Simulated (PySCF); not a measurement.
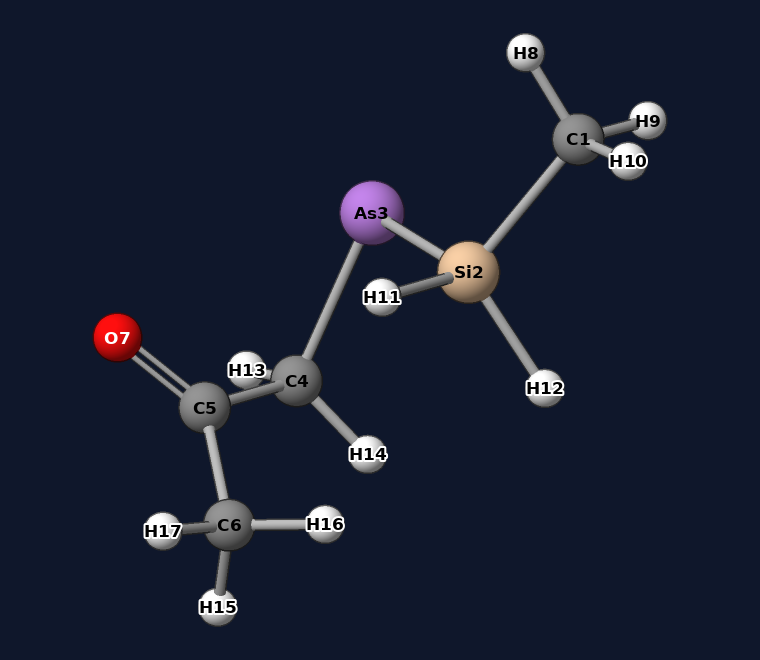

The questions are on Mulliken spin populations. State: neutral, doublet. Computed geometry: GFN2-xTB optimisation. No frequency run is at hand to confirm it as a minimum. Properties computed with UKS B3LYP, def2-TZVP-core on As, pcH-1 on C H O Si, non-relativistic (PySCF 2.14.0).

Which atom carries the largest spin population?

Answer. As3 (0.99 e).

Which atom has the lowest spin population?

Answer. Si2, C4 (−0.03 e); a negative value comes from spin polarisation.

List the Mulliken spin populations.

```
atom  value (e)
  C1       0.00
 Si2      −0.03
 As3       0.99
  C4      −0.03
  C5       0.00
  C6       0.00
  O7       0.02
  H8       0.00
  H9       0.00
 H10       0.00
 H11       0.03
 H12       0.02
 H13       0.00
 H14       0.01
 H15       0.00
 H16       0.00
 H17       0.00
```

Mulliken values depend strongly on the basis set. The geometry is semi-empirical. Around As, Si such bond lengths and angles can be off by a tenth of an ångström or more and by several degrees, and values that hang on the shape move with them.

The PySCF run behind this (17 atoms in its input) took 4.9 min of wall time on one thread of Arm Neoverse V1, with a peak memory of 1.5 GiB. The host was shared with other jobs.
